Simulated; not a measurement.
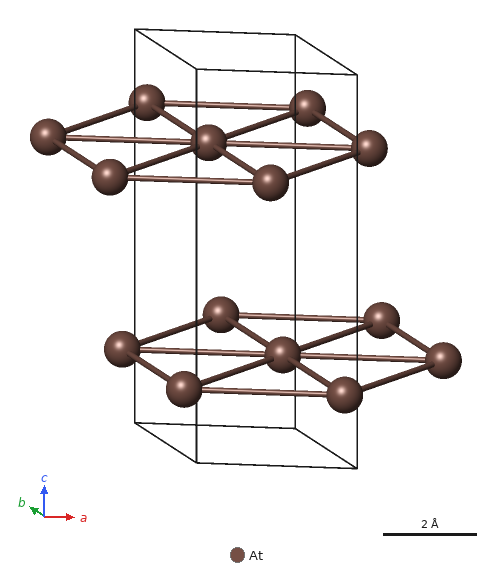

Starting structure of crystalline At (built on the hcp type). A ball-and-stick model of the cell of the calculation, seen slightly off an axis.

The calculation used DFT r2SCAN, scalar-relativistic, plane waves, PAW.

Input
```yaml
crystal:
  lattice:
    - [3.5171614448, 1.0e-10, 0.0]
    - [-1.7585807225, 3.0459511604, 0.0]
    - [0.0, 0.0, 8.876250403]
  atoms:
    - { symbol: At, position: [0.3333333333, 0.6666666667, 0.75] }
    - { symbol: At, position: [0.6666666667, 0.3333333333, 0.25] }
basis:
  ecutwfc: 600
  ecutrho_ratio: 5
kpoints:
  mp_grid: { grid: [14, 14, 6] }
hamiltonian:
  xc: r2scan
scf:
  occupations: { method: gaussian, width: 0.05 }
output:
  forces: true
  stress: true
  eigenvalues: true
relax:
  f_tol: 0.02
  max_steps: 40
  cell: { stress_tol: 0.2, fix: [volume] }
```

Run as
```bash
dft run input.yaml --threads 2 --pin off --max-ram 3072MiB --backend cpu --events-out ev --progress --plain --runs-dir out
```

Where does the relaxation end?

The atoms keep their places relative to the cell (all moves are under 0.005 Å). The drawn cell changes at constant volume: a = b 3.517 → 3.525 Å (+0.2 %), c 8.876 → 8.835 Å (−0.5 %). Among the contacts that change: At1–At1 3.517 → 3.525 Å. The space group stays P6_3/mmc (No. 194). Over 1 accepted move (2 points after the start) the energy falls by 0.4 meV per atom. All forces vanish by symmetry, so only the cell relaxes. Pressure: −0.10 GPa at the start and −0.24 GPa at the end. The SCF was repeated once at an unchanged geometry on a basis and grid sized afresh for the cell, which shifted the energy by less than 0.05 meV per atom at most.

Step by step:

| step | E − E(0), meV/atom | pressure, GPa | note |
| --- | --- | --- | --- |
| 0 | 0.00 | -0.10 |  |
| 1 | -0.42 | -0.24 |  |
| 2 | -0.42 | -0.24 | same geometry, new basis |

The structure at the end:

```
CELL_PARAMETERS angstrom
3.52543 0.00000 0.00000
-1.76272 3.05311 0.00000
0.00000 0.00000 8.83466
ATOMIC_POSITIONS crystal
At 0.33333 0.66667 0.75000
At 0.66667 0.33333 0.25000
```

Limits of the set-up: the cutoff lies below the recommended one.

A run of the r2SCAN fixed-volume relaxation behind this (2 atoms in its input) needed 1.8 min of wall time on 2 threads of Arm Neoverse N1, with a peak memory of 0.93 GiB. The host was shared with other jobs. The program was a development build.
